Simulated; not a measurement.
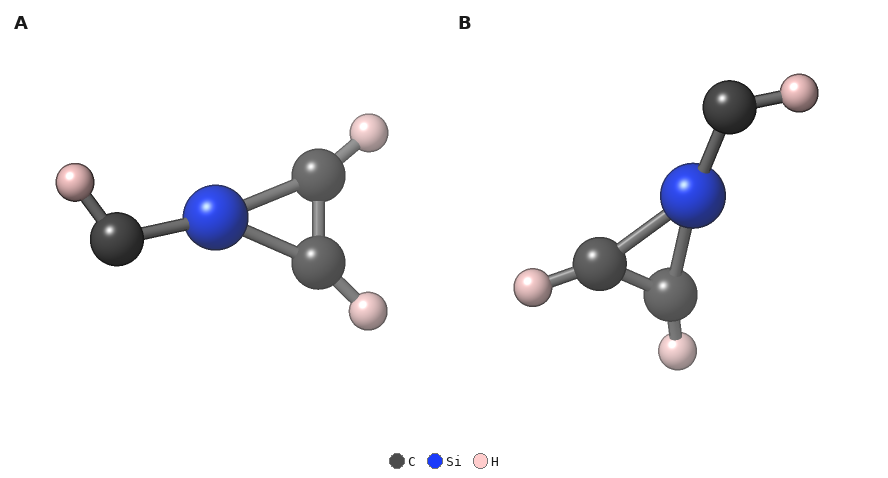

Depth is shown by fading: the farther an atom, the more it takes the colour of the background. State: charge −1, singlet. The computed structure is the end point of a PBE0-D4/def2-TZVPD optimisation. No frequency run is at hand to confirm it as a minimum.

Question: Are A and B the same structure? If not, how do they differ?

Answer: Yes. They are the same structure, C3H3Si (charge −1), seen from two directions. With point group Cs it is achiral, so its mirror image would be the same too.

The PBE0-D4/def2-TZVPD run behind this (7 atoms in its input) took 36 s on 2 threads of Intel Xeon 6975P-C. The host was shared, and the program was a development build.
